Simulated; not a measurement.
CH2Br2: geometry relaxation

The run: geometry relaxation of CH2Br2, SMILES BrCBr. Method and program: HF/STO-3G, RHF.

The geometry comes from this level: PBE0-D4/def2-TZVP. Figures and captions count atoms from 1; the log counts them from 0 in places.

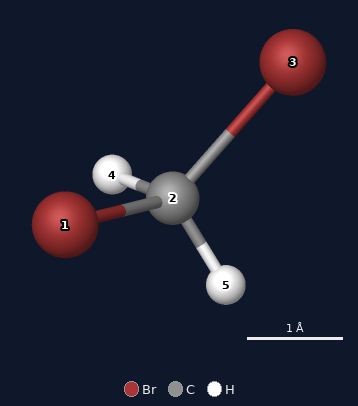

Figure 1. The input geometry (ball-and-stick view, seen at a tilt; atoms are numbered from 1 in the order of the input). Bond lengths as drawn: Br–C 1.92 Å and C–H 1.08 Å.

Input file
```yaml
crystal:
  periodic: [false, false, false]
  atoms:
    - {symbol: Br, position_ang: [-0.582370, -0.873340, 1.500320]}
    - {symbol: C, position_ang: [-0.105050, 0.124070, -0.071970]}
    - {symbol: Br, position_ang: [1.613500, -0.344140, -0.794330]}
    - {symbol: H, position_ang: [-0.075830, 1.173320, 0.198040]}
    - {symbol: H, position_ang: [-0.850250, -0.079900, -0.832070]}
basis:
  gaussian: {orbitals: STO-3G}
hamiltonian: {xc: hf}
relax: {f_tol: 0.002}
output: {orbitals: {seedname: orbitals}}
```

Machine: 1 thread of Arm Neoverse V2, 24 GiB of memory available, shared host.

Run as:
```bash
dft run job.yaml --threads 1 --pin off --max-ram 3480MiB --events-out events.jsonl --progress --plain --runs-dir runs
```

Output
```
The last accepted step is kept in runs//last_step.txt (removed where the run ends without a failure and the disk answers)
Functional definition: HF
  name "HF"
  exchange = exact_x
  correlation = 0
474 factors; integrals over basis functions are off by at most 8.2e-6 eV
mean field evaluation 1: about -139534.1994 eV, gradient 2.6e1 eV
mean field evaluation 2: about -139534.2578 eV, gradient 2.6e1 eV
mean field evaluation 4: about -139537.1876 eV, gradient 1.4e0 eV
mean field evaluation 8: about -139537.1995 eV, gradient 2.6e-5 eV
mean field -139537.19948594 eV, -5127.8974993973 hartree, gradient 3.3e-5 eV, S^2 0.000000; 0 other end points of the search recorded, 0 dependent functions left out
the calculation of the forces begins
reference -139537.19948594 eV, -5127.8974993973 hartree; 39, 39 occupied and 4, 4 virtual orbitals, 474 factors
relax step   1: F+E_penalty+E_count = -139537.19948594 eV  Δ(F+E_penalty+E_count) = +0.000e0 eV  max|allowed force component| = 8.100e-1 eV/Å  Δτ_max = 0.0000 Å  (25 SCF iters, accepted)
these checks for a lower state are left out or cut short: starts, cluster_reference, orbital_swaps, neighbouring_geometries, increment
474 factors; integrals over basis functions are off by at most 8.3e-6 eV
mean field evaluation 16: about -139537.2156 eV, gradient 3.7e-5 eV
mean field -139537.21560230 eV, -5127.8980916629 hartree, gradient 3.7e-5 eV, S^2 0.000000; 0 other end points of the search recorded, 0 dependent functions left out
the calculation of the forces begins
reference -139537.21560230 eV, -5127.8980916629 hartree; 39, 39 occupied and 4, 4 virtual orbitals, 474 factors
relax step   2: F+E_penalty+E_count = -139537.21560230 eV  Δ(F+E_penalty+E_count) = -1.612e-2 eV  max|allowed force component| = 1.302e-1 eV/Å  Δτ_max = 0.0312 Å  (18 SCF iters, accepted)
these checks for a lower state are left out or cut short: starts, cluster_reference, orbital_swaps, neighbouring_geometries, increment
474 factors; integrals over basis functions are off by at most 8.3e-6 eV
mean field -139537.21801287 eV, -5127.8981802496 hartree, gradient 3.3e-5 eV, S^2 0.000000; 0 other end points of the search recorded, 0 dependent functions left out
the calculation of the forces begins
reference -139537.21801287 eV, -5127.8981802496 hartree; 39, 39 occupied and 4, 4 virtual orbitals, 474 factors
relax step   3: F+E_penalty+E_count = -139537.21801287 eV  Δ(F+E_penalty+E_count) = -2.411e-3 eV  max|allowed force component| = 7.138e-2 eV/Å  Δτ_max = 0.0184 Å  (20 SCF iters, accepted)
these checks for a lower state are left out or cut short: starts, cluster_reference, orbital_swaps, neighbouring_geometries, increment
474 factors; integrals over basis functions are off by at most 8.3e-6 eV
mean field -139537.21820551 eV, -5127.8981873289 hartree, gradient 3.4e-5 eV, S^2 0.000000; 0 other end points of the search recorded, 0 dependent functions left out
the calculation of the forces begins
reference -139537.21820551 eV, -5127.8981873289 hartree; 39, 39 occupied and 4, 4 virtual orbitals, 474 factors
relax step   4: F+E_penalty+E_count = -139537.21820551 eV  Δ(F+E_penalty+E_count) = -1.926e-4 eV  max|allowed force component| = 1.834e-2 eV/Å  Δτ_max = 0.0027 Å  (21 SCF iters, accepted)
these checks for a lower state are left out or cut short: starts, cluster_reference, orbital_swaps, neighbouring_geometries, increment
474 factors; integrals over basis functions are off by at most 8.3e-6 eV
mean field evaluation 32: about -139537.2182 eV, gradient 2.0e-5 eV
mean field -139537.21823647 eV, -5127.8981884666 hartree, gradient 3.4e-5 eV, S^2 0.000000; 0 other end points of the search recorded, 0 dependent functions left out
the calculation of the forces begins
reference -139537.21823647 eV, -5127.8981884666 hartree; 39, 39 occupied and 4, 4 virtual orbitals, 474 factors
relax step   5: F+E_penalty+E_count = -139537.21823647 eV  Δ(F+E_penalty+E_count) = -3.096e-5 eV  max|allowed force component| = 7.320e-4 eV/Å  Δτ_max = 0.0013 Å  (21 SCF iters, accepted)
```

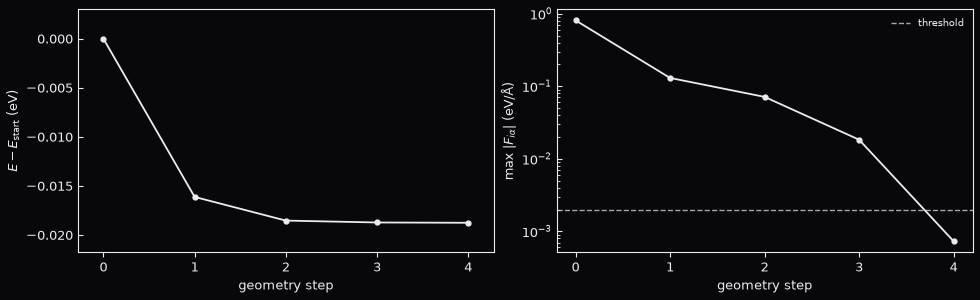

Figure 2. Progress of the relaxation, step by step (the first geometry is step 0 here and step 1 in the log).

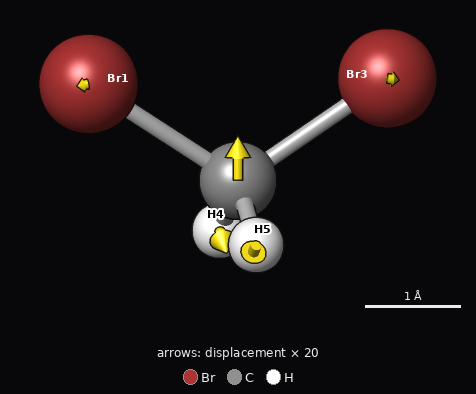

Figure 3. The starting structure with the displacements as yellow arrows, magnified 20 times (ball-and-stick view, seen at a tilt). The two geometries are laid on each other by the best rigid fit. The energy falls by 0.019 eV in 4 geometry steps. Largest force component: 0.81 eV/Å at the start, 0.00073 eV/Å at the end. C2 moves most after the best rigid fit: 0.024 Å. Largest moves by element: C 0.024 Å, H 0.020 Å, Br 0.007 Å. Among the contacts that change: Br1–C2 1.922 → 1.914 Å, C2–H4 1.084 → 1.090 Å. Among the angles that change: H4–C2–H5 112.1° → 108.0°. (Atoms are counted from 1 in the order of the input.)

```
474 factors; integrals over basis functions are off by at most 8.3e-6 eV
mean field -139537.21823647 eV, -5127.8981884666 hartree, gradient 3.4e-5 eV, S^2 0.000000; 1 other end points of the search recorded, 0 dependent functions left out
the calculation of the forces begins
reference -139537.21823647 eV, -5127.8981884666 hartree; 39, 39 occupied and 4, 4 virtual orbitals, 474 factors
Total energy: -139537.21823647 eV, -5127.8981884666 hartree
Atom 0 at    -0.587748    -0.873625     1.504709 Å, force    -0.000207     0.000046     0.000100 eV/Å
Atom 1 at    -0.090690     0.107080    -0.062095 Å, force     0.000329    -0.000431     0.000277 eV/Å
Atom 2 at     1.617474    -0.342177    -0.799705 Å, force     0.000052     0.000128    -0.000195 eV/Å
Atom 3 at    -0.089568     1.169227     0.183938 Å, force     0.000286     0.000732     0.000405 eV/Å
Atom 4 at    -0.849468    -0.060495    -0.826857 Å, force    -0.000460    -0.000475    -0.000587 eV/Å
Dipole moment:    -0.187304     0.221152    -0.128240 e Å
```

Trajectory as extended XYZ (Å, eV, eV/Å), 5 frames, from step=1 to step=5
```
5
Properties=species:S:1:pos:R:3:forces:R:3 step=1 energy=-139537.19949
Br   -0.5824   -0.8733    1.5003   -0.0374   0.1058  -0.1006
C    -0.1051    0.1241   -0.0720    0.6844  -0.8099   0.4709
Br    1.6135   -0.3441   -0.7943   -0.1225   0.0845  -0.0108
H    -0.0758    1.1733    0.1980   -0.2578   0.3171  -0.1738
H    -0.8502   -0.0799   -0.8321   -0.2667   0.3026  -0.1857
5
Properties=species:S:1:pos:R:3:forces:R:3 step=2 energy=-139537.21560
Br   -0.6019   -0.8703    1.5113    0.1254   0.0278  -0.1280
C    -0.0866    0.1023   -0.0593   -0.0165   0.0193  -0.0111
Br    1.6222   -0.3343   -0.8128   -0.1215  -0.0320   0.1302
H    -0.0877    1.1647    0.1846    0.0182   0.0117   0.0203
H    -0.8459   -0.0623   -0.8239   -0.0056  -0.0268  -0.0114
5
Properties=species:S:1:pos:R:3:forces:R:3 step=3 energy=-139537.21801
Br   -0.5858   -0.8732    1.5028   -0.0298  -0.0370   0.0674
C    -0.0904    0.1068   -0.0619   -0.0520   0.0616  -0.0358
Br    1.6156   -0.3427   -0.7977    0.0714  -0.0124  -0.0386
H    -0.0898    1.1693    0.1838    0.0013  -0.0125  -0.0018
H    -0.8496   -0.0602   -0.8269    0.0092   0.0003   0.0088
5
Properties=species:S:1:pos:R:3:forces:R:3 step=4 energy=-139537.21821
Br   -0.5868   -0.8744    1.5050   -0.0017   0.0141  -0.0158
C    -0.0910    0.1074   -0.0623    0.0101  -0.0119   0.0069
Br    1.6180   -0.3431   -0.7990   -0.0183   0.0098   0.0018
H    -0.0903    1.1697    0.1834    0.0068  -0.0031   0.0060
H    -0.8499   -0.0596   -0.8271    0.0032  -0.0089   0.0012
5
Properties=species:S:1:pos:R:3:forces:R:3 step=5 energy=-139537.21824
Br   -0.5877   -0.8736    1.5047   -0.0002   0.0000   0.0001
C    -0.0907    0.1071   -0.0621    0.0003  -0.0004   0.0003
Br    1.6175   -0.3422   -0.7997    0.0001   0.0001  -0.0002
H    -0.0896    1.1692    0.1839    0.0003   0.0007   0.0004
H    -0.8495   -0.0605   -0.8269   -0.0005  -0.0005  -0.0006
```

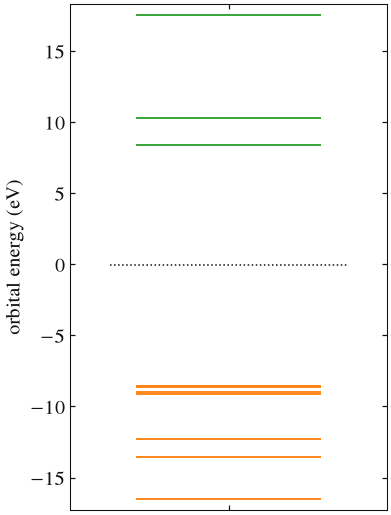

Figure 4. Orbital energies near the frontier; the dotted line parts filled from empty levels, and levels within 0.02 eV of each other stand side by side. Highest filled −8.56 eV, lowest empty 8.42 eV, 16.98 eV apart.

Summary

| quantity | value |
| --- | --- |
| outcome | converged |
| total energy | −5127.898188 hartree |
| basis functions | 43 |
| largest force | 0.001 eV/Å |
| SCF solution under orbital rotations | stable |
| HOMO | −8.56 eV |
| LUMO | 8.42 eV |
| dipole moment | 1.52 D |
| wall time | 3.9 s |
| peak memory | 0.097 GiB |
